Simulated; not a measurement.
# Amorphous 55Al₂O₃–45Ta₂O₅ (mol %): distribution of bond angles

Amorphous 55Al₂O₃–45Ta₂O₅ (mol %) at 6.01 g/cm³. 130 atoms were held at 3400 K for 0.75 ps with the machine-learned potential MACE-MP-0b2 and cooled to 300 K within 5 ps, a quench that leaves the atoms little time to order. After that the atoms were relaxed with PBE in the fixed cell. The density was set from the start. At this density PBE finds a pressure of 2.6 GPa: the cell would rather grow.

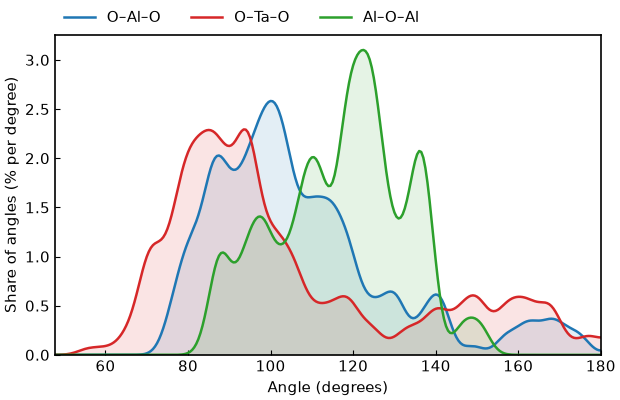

The O–Al–O angles average 107.6° with a standard deviation of 22.3°; 12 of the 24 Al atoms have four neighbours and 12 five, counted to 2.3 Å. The O–Ta–O angles average 103.9° with a standard deviation of 29.1°; 12 of the 20 Ta atoms have six neighbours, 5 five and 3 seven, counted to 2.8 Å. The Al–O–Al angles average 117.0° with a standard deviation of 15.4°. The curves are smoothed by 2.5°.

Unless a measurement is named, the values are calculated.

Run time: 9.3 min on 4 threads of Arm Neoverse N1, shared host (relaxation of atoms, PBE, Ta10Al12O43, 130 atoms, k-mesh 1×1×1, cutoff 420 eV).
